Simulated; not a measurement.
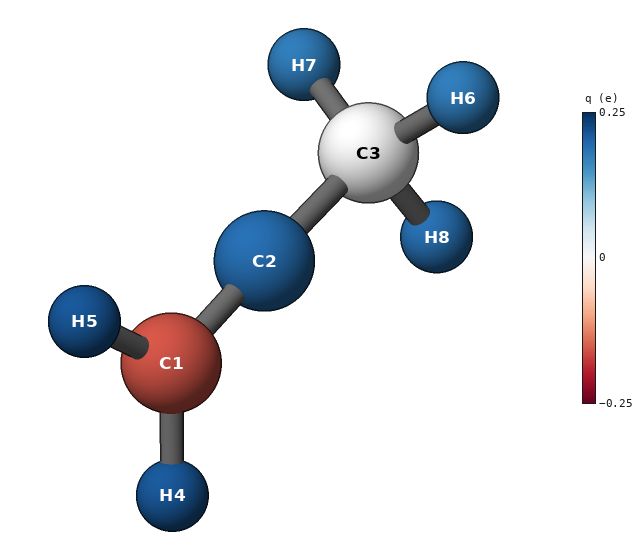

Atoms are coloured by their Mulliken charges. Charge +1, singlet. Computed geometry: PBE-D4/def2-SVP optimisation. No frequency run is at hand to confirm it as a minimum. Level of theory: RKS PBE-D4/def2-SVP.

List the Mulliken charges.

| atom | value (e) |
| --- | --- |
| C1 | −0.16 |
| C2 | 0.19 |
| C3 | 0.00 |
| H4 | 0.21 |
| H5 | 0.21 |
| H6 | 0.18 |
| H7 | 0.18 |
| H8 | 0.19 |

Mulliken values depend strongly on the basis set and can even reverse the polarity of a bond.

Run time: the run behind this (8 atoms in its input) took 7.5 s (wall time) on 2 threads of Arm Neoverse V2. The host was shared, so the time is rough. The program was a development build.
